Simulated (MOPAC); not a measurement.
## Geometry relaxation of C$_{2}$H$_{2}$ClFGe

C$_{2}$H$_{2}$ClFGe, SMILES C#[C][GeH]([F])[Cl], computed with MNDO, closed shell, COSMO solvent hexane (MOPAC 23.2.5).

The geometry comes from this level: GFN2-xTB.

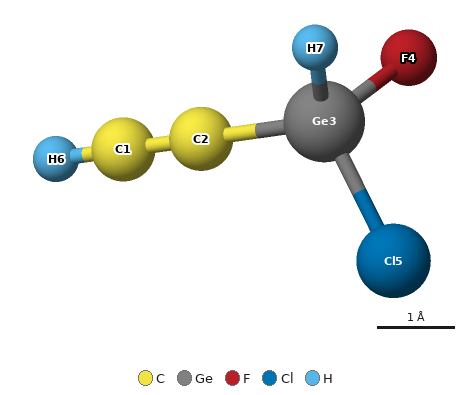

Figure 1. The starting structure (ball-and-stick view, seen at a tilt; atoms are numbered from 1 in the order of the input). Sticks mark near contacts.

Input (job.py)
```python
from ase.calculators.mopac import MOPAC
from ase.vibrations import Vibrations
from ase.optimize import BFGS
from ase import Atoms

mol = Atoms(
    ['C', 'C', 'Ge', 'F', 'Cl', 'H', 'H'],
    positions=[
        [-1.142230, -1.297260, -1.131660],
        [-0.505970, -0.550850, -0.436200],
        [0.494460, 0.631910, 0.675450],
        [0.644670, 2.112580, -0.250430],
        [2.435580, -0.044010, 0.993820],
        [-1.690620, -1.944430, -1.757020],
        [-0.235890, 1.092050, 1.906040],
    ],
)
calc = MOPAC(label="job", method="MNDO", task="1SCF GRADIENTS EPS=1.88 THREADS=1 AUX(PRECISION=6)")
mol.calc = calc
opt = BFGS(mol, trajectory="opt.traj")
done = opt.run(fmax=0.05, steps=80)
print("converged:", done)
energy = mol.get_potential_energy()
print("energy / eV: %.6f" % energy)
print("forces (eV/A):")
for sym, f in zip(mol.get_chemical_symbols(), mol.get_forces()):
    print(f"{sym:2s} {f[0]:10.5f} {f[1]:10.5f} {f[2]:10.5f}")
homo, lumo = calc.get_homo_lumo_levels()
print(f"HOMO {homo:.3f} eV, LUMO {lumo:.3f} eV, gap {lumo - homo:.3f} eV")
print("heat of formation (kcal/mol): %.4f" % (calc.get_final_heat_of_formation() / 0.0433641153))
print("final positions (A):")
for atom in mol:
    print(f"{atom.symbol:2s} {atom.x:11.6f} {atom.y:11.6f} {atom.z:11.6f}")
vib = Vibrations(mol, name="vib", delta=0.01)
vib.run()
vib.summary()
```

Hardware: 1 thread of AMD EPYC (Zen 3), 64 GiB of memory available, shared host.

Launched with:
```bash
export ASE_MOPAC_COMMAND="mopac PREFIX.mop > /dev/null 2>&1"
python job.py
```

Log
```
Step          Energy          fmax
BFGS:    0        -2.554069        5.056165
BFGS:    1        -2.896944        2.102881
BFGS:    2        -2.837438        6.426574
BFGS:    3        -2.973657        0.239698
BFGS:    4        -2.976500        0.214846
BFGS:    5        -2.985290        0.336674
BFGS:    6        -2.988128        0.293122
BFGS:    7        -2.990347        0.147084
BFGS:    8        -2.992137        0.142477
BFGS:    9        -2.994518        0.138676
BFGS:   10        -2.995210        0.091320
BFGS:   11        -2.995575        0.044023
converged: True
energy / eV: -2.995575
forces (eV/A):
C     0.01924    0.00018   -0.03375
C    -0.02749    0.01518   -0.02564
Ge    0.00674   -0.00602   -0.01321
F    -0.00304    0.02453    0.02269
Cl   -0.00031   -0.02444    0.00538
H    -0.00510   -0.03870    0.02035
H     0.00996    0.02928    0.02418
HOMO -11.663 eV, LUMO -0.241 eV, gap 11.421 eV
heat of formation (kcal/mol): -69.0796
final positions (A):
C    -1.126248   -1.280867   -1.115471
C    -0.515095   -0.512911   -0.419201
Ge    0.388246    0.684771    0.611759
F     0.643913    2.137816   -0.303014
Cl    2.480822   -0.100178    1.032995
H    -1.660921   -1.945418   -1.734321
H    -0.210717    1.016777    1.927253
---------------------
  #    meV     cm^-1
---------------------
  0    2.1i     17.0i
  1    1.6i     12.8i
  2    0.7i      5.6i
  3    0.1i      0.4i
  4    0.2       1.3
  5    0.6       5.2
  6   12.7     102.7
  7   20.5     165.1
  8   22.6     182.0
  9   45.4     366.4
 10   49.5     399.2
 11   52.0     419.7
 12   72.8     587.3
 13   82.1     662.6
 14   88.6     714.7
 15   94.7     763.8
 16  117.7     949.4
 17  117.9     951.0
 18  257.6    2077.5
 19  275.8    2224.5
 20  452.8    3652.0
---------------------
Zero-point energy: 0.882 eV
```

Trajectory as extended XYZ (Å, eV, eV/Å), 12 frames, from step=0 to step=11
```
7
Properties=species:S:1:pos:R:3:forces:R:3 step=0 energy=-2.55407
C    -1.1422   -1.2973   -1.1317    0.0823   0.0910  -0.0355
C    -0.5060   -0.5508   -0.4362    0.9272   0.7343   1.0490
Ge    0.4945    0.6319    0.6754   -4.5899   0.9843  -1.8786
F     0.6447    2.1126   -0.2504    0.1352  -0.2837   0.1241
Cl    2.4356   -0.0440    0.9938    3.1632  -1.1948   0.6439
H    -1.6906   -1.9444   -1.7570   -0.0209  -0.0006   0.0426
H    -0.2359    1.0920    1.9060    0.3029  -0.3304   0.0545
7
Properties=species:S:1:pos:R:3:forces:R:3 step=1 energy=-2.89694
C    -1.1411   -1.2960   -1.1322    1.1912   1.2819   1.1661
C    -0.4927   -0.5404   -0.4212   -0.9556  -1.0626  -0.8701
Ge    0.4289    0.6460    0.6486   -1.4224   0.1672  -0.5208
F     0.6466    2.1085   -0.2487    0.0833   0.2566  -0.2520
Cl    2.4808   -0.0611    1.0030    0.9784  -0.4355   0.2750
H    -1.6909   -1.9444   -1.7564    0.0297   0.0356   0.0735
H    -0.2316    1.0873    1.9068    0.0953  -0.2433   0.1283
7
Properties=species:S:1:pos:R:3:forces:R:3 step=2 energy=-2.83744
C    -1.1186   -1.2718   -1.1108   -3.2882  -4.0196  -3.7857
C    -0.5054   -0.5561   -0.4317    2.5358   3.2994   3.0628
Ge    0.3783    0.6543    0.6291    0.2000  -0.2529  -0.0590
F     0.6489    2.1118   -0.2527    0.0070   0.2927  -0.3113
Cl    2.5156   -0.0754    1.0115   -0.2138  -0.0342   0.0469
H    -1.6905   -1.9438   -1.7548    0.7943   0.9064   0.9017
H    -0.2282    1.0811    1.9095   -0.0352  -0.1917   0.1447
7
Properties=species:S:1:pos:R:3:forces:R:3 step=3 energy=-2.97366
C    -1.1319   -1.2888   -1.1267    0.1102   0.0107   0.0279
C    -0.4983   -0.5445   -0.4215   -0.2289  -0.0455  -0.0545
Ge    0.3861    0.6508    0.6317    0.1034   0.1720  -0.0724
F     0.6489    2.1155   -0.2560   -0.0103   0.1007  -0.1807
Cl    2.5098   -0.0742    1.0112   -0.0464  -0.0881   0.0778
H    -1.6858   -1.9385   -1.7495    0.0738   0.0508   0.0827
H    -0.2288    1.0798    1.9108   -0.0018  -0.2007   0.1193
7
Properties=species:S:1:pos:R:3:forces:R:3 step=4 energy=-2.97650
C    -1.1310   -1.2896   -1.1271    0.0915   0.0205   0.0403
C    -0.5009   -0.5443   -0.4215   -0.1266   0.0515   0.0191
Ge    0.3868    0.6533    0.6304    0.0643   0.1135  -0.0650
F     0.6488    2.1170   -0.2586   -0.0080   0.1043  -0.1767
Cl    2.5096   -0.0757    1.0124   -0.0582  -0.0790   0.0702
H    -1.6845   -1.9375   -1.7481    0.0257  -0.0177   0.0183
H    -0.2288    1.0768    1.9125    0.0112  -0.1930   0.0937
7
Properties=species:S:1:pos:R:3:forces:R:3 step=5 energy=-2.98529
C    -1.1254   -1.2915   -1.1274   -0.0325   0.0314   0.0559
C    -0.5117   -0.5392   -0.4183    0.1602   0.2591   0.1434
Ge    0.3894    0.6650    0.6229   -0.0367   0.0018   0.0035
F     0.6482    2.1262   -0.2743   -0.0115   0.0372  -0.0992
Cl    2.5076   -0.0838    1.0193   -0.1152  -0.0330   0.0311
H    -1.6801   -1.9362   -1.7437   -0.0377  -0.1519  -0.1013
H    -0.2280    1.0595    1.9215    0.0734  -0.1446  -0.0334
7
Properties=species:S:1:pos:R:3:forces:R:3 step=6 energy=-2.98813
C    -1.1223   -1.2914   -1.1260   -0.0801   0.0510   0.0660
C    -0.5162   -0.5335   -0.4156    0.1845   0.2139   0.0784
Ge    0.3908    0.6719    0.6191   -0.0695  -0.0150   0.0279
F     0.6476    2.1316   -0.2844   -0.0144  -0.0113  -0.0412
Cl    2.5043   -0.0888    1.0236   -0.1258  -0.0129   0.0126
H    -1.6779   -1.9375   -1.7425    0.0094  -0.1220  -0.0653
H    -0.2263    1.0477    1.9258    0.0961  -0.1036  -0.0784
7
Properties=species:S:1:pos:R:3:forces:R:3 step=7 energy=-2.99035
C    -1.1206   -1.2898   -1.1230   -0.0945   0.0696   0.0631
C    -0.5185   -0.5260   -0.4134    0.1147   0.0810  -0.0436
Ge    0.3914    0.6788    0.6163   -0.0670  -0.0145   0.0187
F     0.6468    2.1362   -0.2945   -0.0161  -0.0480   0.0166
Cl    2.4987   -0.0936    1.0278   -0.1137  -0.0005   0.0000
H    -1.6749   -1.9401   -1.7417    0.0850  -0.0377   0.0237
H    -0.2229    1.0346    1.9285    0.0917  -0.0499  -0.0786
7
Properties=species:S:1:pos:R:3:forces:R:3 step=8 energy=-2.99214
C    -1.1213   -1.2873   -1.1199   -0.0695   0.0678   0.0404
C    -0.5181   -0.5203   -0.4133    0.0280  -0.0169  -0.1114
Ge    0.3908    0.6828    0.6149   -0.0395  -0.0148  -0.0122
F     0.6459    2.1380   -0.3002   -0.0148  -0.0471   0.0429
Cl    2.4928   -0.0965    1.0303   -0.0840  -0.0009  -0.0021
H    -1.6712   -1.9423   -1.7406    0.1143   0.0191   0.0829
H    -0.2191    1.0257    1.9287    0.0655  -0.0072  -0.0405
7
Properties=species:S:1:pos:R:3:forces:R:3 step=9 energy=-2.99452
C    -1.1235   -1.2840   -1.1166   -0.0201   0.0457   0.0028
C    -0.5163   -0.5156   -0.4151   -0.0445  -0.0585  -0.1176
Ge    0.3895    0.6851    0.6138   -0.0024  -0.0156  -0.0403
F     0.6449    2.1382   -0.3034   -0.0110  -0.0183   0.0458
Cl    2.4864   -0.0986    1.0321   -0.0414  -0.0100   0.0017
H    -1.6663   -1.9441   -1.7384    0.0900   0.0316   0.0960
H    -0.2147    1.0190    1.9277    0.0294   0.0252   0.0115
7
Properties=species:S:1:pos:R:3:forces:R:3 step=10 energy=-2.99521
C    -1.1254   -1.2819   -1.1153    0.0117   0.0204  -0.0227
C    -0.5152   -0.5136   -0.4174   -0.0502  -0.0276  -0.0711
Ge    0.3886    0.6853    0.6127    0.0102  -0.0151  -0.0348
F     0.6443    2.1379   -0.3038   -0.0063   0.0106   0.0335
Cl    2.4825   -0.0996    1.0328   -0.0132  -0.0190   0.0046
H    -1.6627   -1.9448   -1.7361    0.0359  -0.0031   0.0599
H    -0.2120    1.0167    1.9271    0.0119   0.0339   0.0306
7
Properties=species:S:1:pos:R:3:forces:R:3 step=11 energy=-2.99558
C    -1.1262   -1.2809   -1.1155    0.0192   0.0002  -0.0338
C    -0.5151   -0.5129   -0.4192   -0.0275   0.0152  -0.0256
Ge    0.3882    0.6848    0.6118    0.0067  -0.0060  -0.0132
F     0.6439    2.1378   -0.3030   -0.0030   0.0245   0.0227
Cl    2.4808   -0.1002    1.0330   -0.0003  -0.0244   0.0054
H    -1.6609   -1.9454   -1.7343   -0.0051  -0.0387   0.0203
H    -0.2107    1.0168    1.9273    0.0100   0.0293   0.0242
```

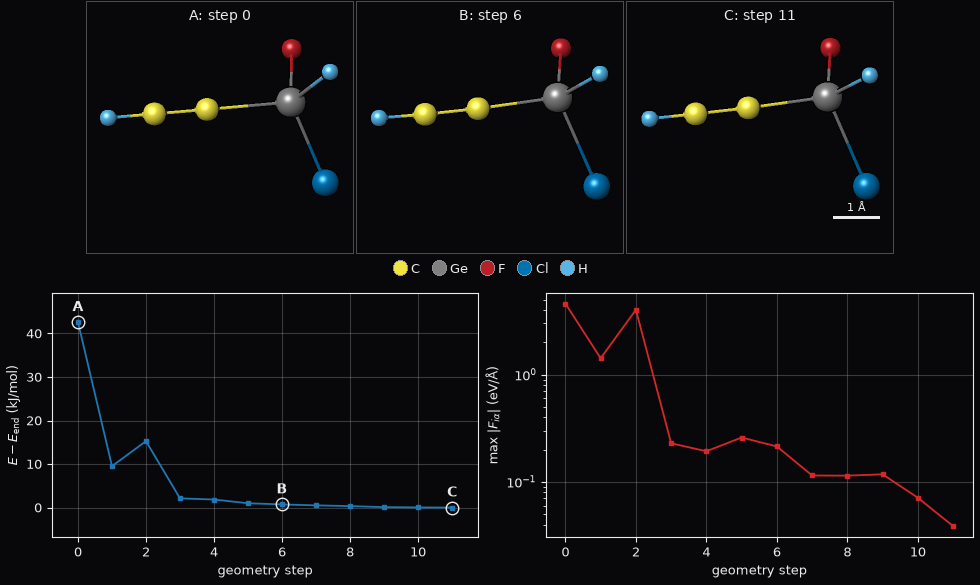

Figure 2. Frames of the relaxation (ball-and-stick view, seen at a tilt) above the curves, on which the letters mark them (steps are counted from 0).

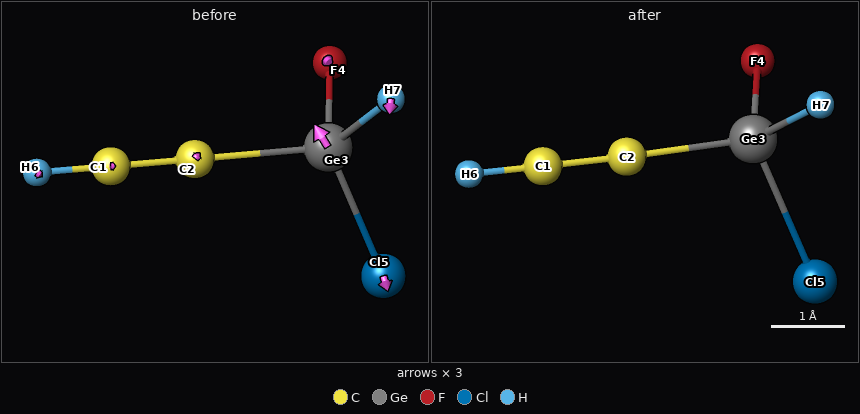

Figure 3. Before (left) and after (right) the relaxation, at one scale (ball-and-stick view, seen at a tilt). The pink arrows give the displacements, magnified 3 times. The largest move after the best rigid fit is that of Ge3, 0.13 Å. By element the largest moves are Ge 0.13 Å, H 0.08 Å, Cl 0.08 Å, F 0.06 Å, C 0.04 Å. Among the contacts that change: Ge3–Cl5 2.080 → 2.274 Å, C2–Ge3 1.907 → 1.820 Å, Ge3–H7 1.503 → 1.483 Å, Ge3–F4 1.753 → 1.736 Å. Among the angles that change: Cl5–Ge3–H7 115.3° → 106.5°, F4–Ge3–H7 102.4° → 109.8°, C2–Ge3–F4 105.1° → 109.0°. After 11 geometry steps the energy has fallen by 42.6 kJ/mol. Largest force component: 4.6 eV/Å at the start, 0.039 eV/Å at the end. (Atoms are counted from 1 in the order of the input.)

Key numbers

| quantity | value |
| --- | --- |
| outcome | converged |
| heat of formation | −69.08 kcal/mol |
| basis functions | 22 |
| wall time | 3.3 s |
| peak memory | 0.11 GiB |

MOPAC's energies along a path are heats of formation.
